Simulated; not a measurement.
**ZrH2OF4: molecular dynamics (part 1 of 3)**

System: ZrH2OF4.
Method: RKS B3LYP/def2-SVP.

It belongs to a series of runs on one base structure; here: dynamics from the highest image of the converged band. Figures and captions count atoms from 1; the log counts them from 0 in places.

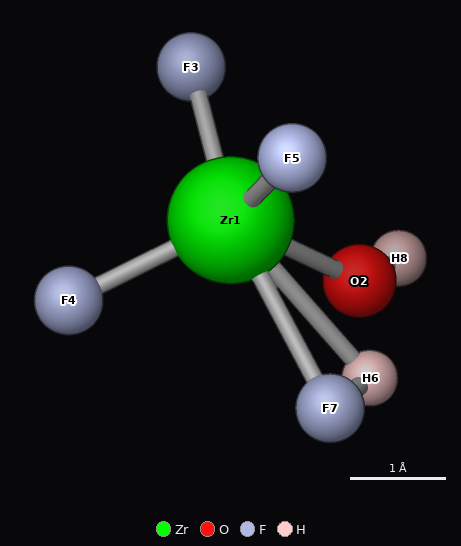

Fig. 1: The structure as given in the input (ball-and-stick view, seen at a tilt; atoms are numbered from 1 in the order of the input). Sticks mark near contacts.

## Key numbers

```tsv
quantity	value
outcome	finished
mean temperature over the second half	70 K
trajectory	200 steps, 100 fs
ensemble	nve
temperature in the input	100.0 K
time step	0.5 fs
potential energy (last step)	−14227.1163 eV
mean-field energy (last step)	−14227.1163 eV
largest force (length of the vector) (last step)	0.666 eV/Å
hardware	2 threads of AMD EPYC (Zen 5), 16 GiB of memory available, shared host
wall time	4.3 min (CPU time 8.3 min)
peak memory	0.28 GiB
```

## Remarks

So short a trajectory is not equilibrated.

## The input
```yaml
crystal:
  periodic: [false, false, false]
  atoms:
    - { symbol: Zr, position_ang: [-0.479922, 0.063973, -0.596551] }
    - { symbol: O, position_ang: [0.838251, -0.671047, 0.825355] }
    - { symbol: F, position_ang: [-0.657331, -1.615559, -1.484585] }
    - { symbol: F, position_ang: [-2.279368, 0.441619, -0.094353] }
    - { symbol: F, position_ang: [0.18125, 1.183818, -1.989851] }
    - { symbol: H, position_ang: [0.787702, 0.573863, 1.250542] }
    - { symbol: F, position_ang: [0.301411, 1.485289, 0.979231] }
    - { symbol: H, position_ang: [1.308008, -1.461857, 1.110111] }
basis:
  gaussian: { orbitals: def2-SVP }
hamiltonian:
  xc: b3lyp
md:
  timestep: 0.5
  n_steps: 200
  ensemble: nve
  temperature: 100.0
  initial_velocities: maxwell_boltzmann
  seed: 5119
```

Run as:
```bash
dft run input.yaml --threads 2 --pin off --max-ram 3072MiB --backend cpu --events-out ev --progress --plain --runs-dir out
```

## What the program printed
```
Engine: dft, x86_64-unknown-linux-gnu
Functional definition: B3LYP
  parameter a0 = 0.2
  parameter ax = 0.72
  parameter ac = 0.81
  exchange = (1 - a0 - ax)*slater_x + ax*b88_x + a0*exact_x
  correlation = (1 - ac)*vwn_rpa_c + ac*lyp_c
1157 factors; integrals over basis functions are off by at most 2.7e-4 eV
mean field evaluation 1: about -14216.1908 eV, gradient 8.2e1 eV
mean field evaluation 2: about -14165.2518 eV, gradient 1.9e2 eV
mean field evaluation 4: about -14226.9247 eV, gradient 1.0e1 eV
mean field evaluation 8: about -14227.1255 eV, gradient 2.1e-1 eV
mean field evaluation 16: about -14227.1256 eV, gradient 3.6e-5 eV
mean field -14227.12562020 eV, -522.8372230504 hartree, gradient 3.6e-5 eV, S^2 0.000000; 0 other end points of the search recorded, 0 dependent functions left out
the calculation of the forces begins
reference -14227.12594501 eV, -522.8372349866 hartree; 29, 29 occupied and 82, 82 virtual orbitals, 1157 factors
md step     0: t =     0.00 fs  T =   100.0 K  F+E_penalty+E_count = -14227.12562020 eV  E_kin = 0.077556 eV  conserved = -14227.04806420 eV  (27 SCF iters)
these checks for a lower state are left out or cut short: starts, cluster_reference, orbital_swaps, neighbouring_geometries, increment
1157 factors; integrals over basis functions are off by at most 2.7e-4 eV
mean field -14227.12492855 eV, -522.8371976325 hartree, gradient 2.5e-5 eV, S^2 0.000000; 0 other end points of the search recorded, 0 dependent functions left out
the calculation of the forces begins
reference -14227.12525340 eV, -522.8372095705 hartree; 29, 29 occupied and 82, 82 virtual orbitals, 1157 factors
md step     1: t =     0.50 fs  T =    99.1 K  F+E_penalty+E_count = -14227.12492855 eV  E_kin = 0.076871 eV  conserved = -14227.04805735 eV  (24 SCF iters)
[... from here on the SCF iterations and repeated set-up lines of each step are left out, up to the last step ...]
md step     2: t =     1.00 fs  T =    97.2 K  F+E_penalty+E_count = -14227.12340658 eV  E_kin = 0.075364 eV  conserved = -14227.04804252 eV  (24 SCF iters)
md step     3: t =     1.50 fs  T =    94.5 K  F+E_penalty+E_count = -14227.12128507 eV  E_kin = 0.073261 eV  conserved = -14227.04802420 eV  (24 SCF iters)
md step     4: t =     2.00 fs  T =    91.3 K  F+E_penalty+E_count = -14227.11884891 eV  E_kin = 0.070841 eV  conserved = -14227.04800797 eV  (24 SCF iters)
md step     5: t =     2.50 fs  T =    88.1 K  F+E_penalty+E_count = -14227.11635202 eV  E_kin = 0.068354 eV  conserved = -14227.04799759 eV  (25 SCF iters)
md step     6: t =     3.00 fs  T =    85.1 K  F+E_penalty+E_count = -14227.11395810 eV  E_kin = 0.065964 eV  conserved = -14227.04799373 eV  (25 SCF iters)
md step     7: t =     3.50 fs  T =    82.2 K  F+E_penalty+E_count = -14227.11173017 eV  E_kin = 0.063736 eV  conserved = -14227.04799408 eV  (25 SCF iters)
md step     8: t =     4.00 fs  T =    79.5 K  F+E_penalty+E_count = -14227.10966583 eV  E_kin = 0.061671 eV  conserved = -14227.04799515 eV  (25 SCF iters)
md step     9: t =     4.50 fs  T =    77.0 K  F+E_penalty+E_count = -14227.10774997 eV  E_kin = 0.059755 eV  conserved = -14227.04799459 eV  (25 SCF iters)
md step    10: t =     5.00 fs  T =    74.8 K  F+E_penalty+E_count = -14227.10599138 eV  E_kin = 0.057999 eV  conserved = -14227.04799231 eV  (25 SCF iters)
md step    11: t =     5.50 fs  T =    72.8 K  F+E_penalty+E_count = -14227.10442485 eV  E_kin = 0.056435 eV  conserved = -14227.04799016 eV  (25 SCF iters)
md step    12: t =     6.00 fs  T =    71.0 K  F+E_penalty+E_count = -14227.10308237 eV  E_kin = 0.055092 eV  conserved = -14227.04799065 eV  (25 SCF iters)
md step    13: t =     6.50 fs  T =    69.6 K  F+E_penalty+E_count = -14227.10195461 eV  E_kin = 0.053959 eV  conserved = -14227.04799529 eV  (25 SCF iters)
md step    14: t =     7.00 fs  T =    68.3 K  F+E_penalty+E_count = -14227.10096756 eV  E_kin = 0.052964 eV  conserved = -14227.04800351 eV  (25 SCF iters)
md step    15: t =     7.50 fs  T =    67.0 K  F+E_penalty+E_count = -14227.09999145 eV  E_kin = 0.051979 eV  conserved = -14227.04801254 eV  (25 SCF iters)
md step    16: t =     8.00 fs  T =    65.6 K  F+E_penalty+E_count = -14227.09888351 eV  E_kin = 0.050865 eV  conserved = -14227.04801864 eV  (25 SCF iters)
md step    17: t =     8.50 fs  T =    63.9 K  F+E_penalty+E_count = -14227.09754831 eV  E_kin = 0.049530 eV  conserved = -14227.04801836 eV  (25 SCF iters)
md step    18: t =     9.00 fs  T =    61.9 K  F+E_penalty+E_count = -14227.09599041 eV  E_kin = 0.047980 eV  conserved = -14227.04801057 eV  (24 SCF iters)
md step    19: t =     9.50 fs  T =    59.7 K  F+E_penalty+E_count = -14227.09433168 eV  E_kin = 0.046335 eV  conserved = -14227.04799718 eV  (24 SCF iters)
md step    20: t =    10.00 fs  T =    57.8 K  F+E_penalty+E_count = -14227.09278078 eV  E_kin = 0.044798 eV  conserved = -14227.04798265 eV  (24 SCF iters)
md step    21: t =    10.50 fs  T =    56.2 K  F+E_penalty+E_count = -14227.09156403 eV  E_kin = 0.043592 eV  conserved = -14227.04797196 eV  (29 SCF iters)
md step    22: t =    11.00 fs  T =    55.3 K  F+E_penalty+E_count = -14227.09084846 eV  E_kin = 0.042880 eV  conserved = -14227.04796830 eV  (25 SCF iters)
md step    23: t =    11.50 fs  T =    55.1 K  F+E_penalty+E_count = -14227.09069277 eV  E_kin = 0.042721 eV  conserved = -14227.04797158 eV  (25 SCF iters)
md step    24: t =    12.00 fs  T =    55.5 K  F+E_penalty+E_count = -14227.09104711 eV  E_kin = 0.043068 eV  conserved = -14227.04797901 eV  (24 SCF iters)
md step    25: t =    12.50 fs  T =    56.5 K  F+E_penalty+E_count = -14227.09179499 eV  E_kin = 0.043808 eV  conserved = -14227.04798726 eV  (23 SCF iters)
md step    26: t =    13.00 fs  T =    57.8 K  F+E_penalty+E_count = -14227.09280730 eV  E_kin = 0.044813 eV  conserved = -14227.04799396 eV  (24 SCF iters)
md step    27: t =    13.50 fs  T =    59.3 K  F+E_penalty+E_count = -14227.09397899 eV  E_kin = 0.045980 eV  conserved = -14227.04799906 eV  (25 SCF iters)
md step    28: t =    14.00 fs  T =    60.9 K  F+E_penalty+E_count = -14227.09523064 eV  E_kin = 0.047226 eV  conserved = -14227.04800435 eV  (25 SCF iters)
md step    29: t =    14.50 fs  T =    62.5 K  F+E_penalty+E_count = -14227.09648218 eV  E_kin = 0.048470 eV  conserved = -14227.04801183 eV  (25 SCF iters)
md step    30: t =    15.00 fs  T =    64.0 K  F+E_penalty+E_count = -14227.09762230 eV  E_kin = 0.049600 eV  conserved = -14227.04802215 eV  (25 SCF iters)
md step    31: t =    15.50 fs  T =    65.1 K  F+E_penalty+E_count = -14227.09849890 eV  E_kin = 0.050465 eV  conserved = -14227.04803355 eV  (25 SCF iters)
md step    32: t =    16.00 fs  T =    65.6 K  F+E_penalty+E_count = -14227.09894635 eV  E_kin = 0.050904 eV  conserved = -14227.04804200 eV  (25 SCF iters)
md step    33: t =    16.50 fs  T =    65.5 K  F+E_penalty+E_count = -14227.09884603 eV  E_kin = 0.050803 eV  conserved = -14227.04804274 eV  (25 SCF iters)
md step    34: t =    17.00 fs  T =    64.7 K  F+E_penalty+E_count = -14227.09819715 eV  E_kin = 0.050164 eV  conserved = -14227.04803309 eV  (25 SCF iters)
md step    35: t =    17.50 fs  T =    63.4 K  F+E_penalty+E_count = -14227.09716037 eV  E_kin = 0.049147 eV  conserved = -14227.04801365 eV  (25 SCF iters)
md step    36: t =    18.00 fs  T =    62.0 K  F+E_penalty+E_count = -14227.09604467 eV  E_kin = 0.048055 eV  conserved = -14227.04798971 eV  (25 SCF iters)
md step    37: t =    18.50 fs  T =    60.9 K  F+E_penalty+E_count = -14227.09522443 eV  E_kin = 0.047255 eV  conserved = -14227.04796950 eV  (24 SCF iters)
md step    38: t =    19.00 fs  T =    60.7 K  F+E_penalty+E_count = -14227.09501176 eV  E_kin = 0.047051 eV  conserved = -14227.04796115 eV  (24 SCF iters)
md step    39: t =    19.50 fs  T =    61.3 K  F+E_penalty+E_count = -14227.09553489 eV  E_kin = 0.047567 eV  conserved = -14227.04796831 eV  (25 SCF iters)
md step    40: t =    20.00 fs  T =    62.8 K  F+E_penalty+E_count = -14227.09668198 eV  E_kin = 0.048693 eV  conserved = -14227.04798856 eV  (24 SCF iters)
md step    41: t =    20.50 fs  T =    64.6 K  F+E_penalty+E_count = -14227.09813832 eV  E_kin = 0.050124 eV  conserved = -14227.04801439 eV  (25 SCF iters)
md step    42: t =    21.00 fs  T =    66.4 K  F+E_penalty+E_count = -14227.09950188 eV  E_kin = 0.051465 eV  conserved = -14227.04803663 eV  (25 SCF iters)
md step    43: t =    21.50 fs  T =    67.5 K  F+E_penalty+E_count = -14227.10042465 eV  E_kin = 0.052376 eV  conserved = -14227.04804836 eV  (25 SCF iters)
md step    44: t =    22.00 fs  T =    67.9 K  F+E_penalty+E_count = -14227.10072034 eV  E_kin = 0.052673 eV  conserved = -14227.04804727 eV  (25 SCF iters)
md step    45: t =    22.50 fs  T =    67.5 K  F+E_penalty+E_count = -14227.10040155 eV  E_kin = 0.052366 eV  conserved = -14227.04803571 eV  (29 SCF iters)
md step    46: t =    23.00 fs  T =    66.6 K  F+E_penalty+E_count = -14227.09964519 eV  E_kin = 0.051626 eV  conserved = -14227.04801877 eV  (25 SCF iters)
md step    47: t =    23.50 fs  T =    65.4 K  F+E_penalty+E_count = -14227.09871366 eV  E_kin = 0.050712 eV  conserved = -14227.04800199 eV  (24 SCF iters)
md step    48: t =    24.00 fs  T =    64.3 K  F+E_penalty+E_count = -14227.09786952 eV  E_kin = 0.049880 eV  conserved = -14227.04798915 eV  (24 SCF iters)
md step    49: t =    24.50 fs  T =    63.6 K  F+E_penalty+E_count = -14227.09731566 eV  E_kin = 0.049334 eV  conserved = -14227.04798152 eV  (24 SCF iters)
md step    50: t =    25.00 fs  T =    63.4 K  F+E_penalty+E_count = -14227.09717417 eV  E_kin = 0.049196 eV  conserved = -14227.04797834 eV  (24 SCF iters)
md step    51: t =    25.50 fs  T =    63.8 K  F+E_penalty+E_count = -14227.09749743 eV  E_kin = 0.049519 eV  conserved = -14227.04797813 eV  (25 SCF iters)
md step    52: t =    26.00 fs  T =    64.9 K  F+E_penalty+E_count = -14227.09829072 eV  E_kin = 0.050311 eV  conserved = -14227.04797999 eV  (25 SCF iters)
md step    53: t =    26.50 fs  T =    66.5 K  F+E_penalty+E_count = -14227.09952330 eV  E_kin = 0.051538 eV  conserved = -14227.04798499 eV  (25 SCF iters)
md step    54: t =    27.00 fs  T =    68.5 K  F+E_penalty+E_count = -14227.10111432 eV  E_kin = 0.053119 eV  conserved = -14227.04799516 eV  (25 SCF iters)
md step    55: t =    27.50 fs  T =    70.8 K  F+E_penalty+E_count = -14227.10290390 eV  E_kin = 0.054892 eV  conserved = -14227.04801169 eV  (24 SCF iters)
md step    56: t =    28.00 fs  T =    73.0 K  F+E_penalty+E_count = -14227.10463759 eV  E_kin = 0.056605 eV  conserved = -14227.04803282 eV  (25 SCF iters)
md step    57: t =    28.50 fs  T =    74.7 K  F+E_penalty+E_count = -14227.10599633 eV  E_kin = 0.057943 eV  conserved = -14227.04805293 eV  (25 SCF iters)
md step    58: t =    29.00 fs  T =    75.6 K  F+E_penalty+E_count = -14227.10668351 eV  E_kin = 0.058619 eV  conserved = -14227.04806412 eV  (32 SCF iters)
md step    59: t =    29.50 fs  T =    75.4 K  F+E_penalty+E_count = -14227.10654528 eV  E_kin = 0.058486 eV  conserved = -14227.04805974 eV  (33 SCF iters)
md step    60: t =    30.00 fs  T =    74.3 K  F+E_penalty+E_count = -14227.10566933 eV  E_kin = 0.057631 eV  conserved = -14227.04803833 eV  (25 SCF iters)
md step    61: t =    30.50 fs  T =    72.7 K  F+E_penalty+E_count = -14227.10440284 eV  E_kin = 0.056397 eV  conserved = -14227.04800576 eV  (25 SCF iters)
md step    62: t =    31.00 fs  T =    71.3 K  F+E_penalty+E_count = -14227.10325910 eV  E_kin = 0.055285 eV  conserved = -14227.04797386 eV  (25 SCF iters)
md step    63: t =    31.50 fs  T =    70.6 K  F+E_penalty+E_count = -14227.10273480 eV  E_kin = 0.054779 eV  conserved = -14227.04795573 eV  (25 SCF iters)
md step    64: t =    32.00 fs  T =    71.1 K  F+E_penalty+E_count = -14227.10310960 eV  E_kin = 0.055150 eV  conserved = -14227.04795978 eV  (24 SCF iters)
md step    65: t =    32.50 fs  T =    72.6 K  F+E_penalty+E_count = -14227.10431878 eV  E_kin = 0.056333 eV  conserved = -14227.04798557 eV  (23 SCF iters)
md step    66: t =    33.00 fs  T =    74.7 K  F+E_penalty+E_count = -14227.10596151 eV  E_kin = 0.057938 eV  conserved = -14227.04802362 eV  (25 SCF iters)
md step    67: t =    33.50 fs  T =    76.6 K  F+E_penalty+E_count = -14227.10744579 eV  E_kin = 0.059386 eV  conserved = -14227.04806000 eV  (25 SCF iters)
md step    68: t =    34.00 fs  T =    77.5 K  F+E_penalty+E_count = -14227.10820626 eV  E_kin = 0.060125 eV  conserved = -14227.04808171 eV  (28 SCF iters)
md step    69: t =    34.50 fs  T =    77.1 K  F+E_penalty+E_count = -14227.10790501 eV  E_kin = 0.059823 eV  conserved = -14227.04808193 eV  (25 SCF iters)
md step    70: t =    35.00 fs  T =    75.4 K  F+E_penalty+E_count = -14227.10653797 eV  E_kin = 0.058476 eV  conserved = -14227.04806200 eV  (25 SCF iters)
md step    71: t =    35.50 fs  T =    72.7 K  F+E_penalty+E_count = -14227.10441668 eV  E_kin = 0.056387 eV  conserved = -14227.04802975 eV  (25 SCF iters)
md step    72: t =    36.00 fs  T =    69.7 K  F+E_penalty+E_count = -14227.10204748 eV  E_kin = 0.054052 eV  conserved = -14227.04799587 eV  (25 SCF iters)
md step    73: t =    36.50 fs  T =    67.0 K  F+E_penalty+E_count = -14227.09996494 eV  E_kin = 0.051995 eV  conserved = -14227.04796987 eV  (24 SCF iters)
md step    74: t =    37.00 fs  T =    65.3 K  F+E_penalty+E_count = -14227.09858238 eV  E_kin = 0.050625 eV  conserved = -14227.04795718 eV  (24 SCF iters)
md step    75: t =    37.50 fs  T =    64.7 K  F+E_penalty+E_count = -14227.09810254 eV  E_kin = 0.050143 eV  conserved = -14227.04795910 eV  (25 SCF iters)
md step    76: t =    38.00 fs  T =    65.1 K  F+E_penalty+E_count = -14227.09849587 eV  E_kin = 0.050522 eV  conserved = -14227.04797379 eV  (25 SCF iters)
md step    77: t =    38.50 fs  T =    66.4 K  F+E_penalty+E_count = -14227.09952995 eV  E_kin = 0.051532 eV  conserved = -14227.04799765 eV  (24 SCF iters)
md step    78: t =    39.00 fs  T =    68.1 K  F+E_penalty+E_count = -14227.10082784 eV  E_kin = 0.052801 eV  conserved = -14227.04802651 eV  (25 SCF iters)
md step    79: t =    39.50 fs  T =    69.5 K  F+E_penalty+E_count = -14227.10194256 eV  E_kin = 0.053888 eV  conserved = -14227.04805443 eV  (25 SCF iters)
md step    80: t =    40.00 fs  T =    70.1 K  F+E_penalty+E_count = -14227.10245315 eV  E_kin = 0.054379 eV  conserved = -14227.04807396 eV  (33 SCF iters)
md step    81: t =    40.50 fs  T =    69.6 K  F+E_penalty+E_count = -14227.10208206 eV  E_kin = 0.054005 eV  conserved = -14227.04807722 eV  (33 SCF iters)
md step    82: t =    41.00 fs  T =    68.0 K  F+E_penalty+E_count = -14227.10081299 eV  E_kin = 0.052754 eV  conserved = -14227.04805941 eV  (24 SCF iters)
md step    83: t =    41.50 fs  T =    65.7 K  F+E_penalty+E_count = -14227.09895670 eV  E_kin = 0.050934 eV  conserved = -14227.04802298 eV  (24 SCF iters)
md step    84: t =    42.00 fs  T =    63.3 K  F+E_penalty+E_count = -14227.09710229 eV  E_kin = 0.049122 eV  conserved = -14227.04797995 eV  (24 SCF iters)
md step    85: t =    42.50 fs  T =    61.9 K  F+E_penalty+E_count = -14227.09592788 eV  E_kin = 0.047980 eV  conserved = -14227.04794814 eV  (24 SCF iters)
```
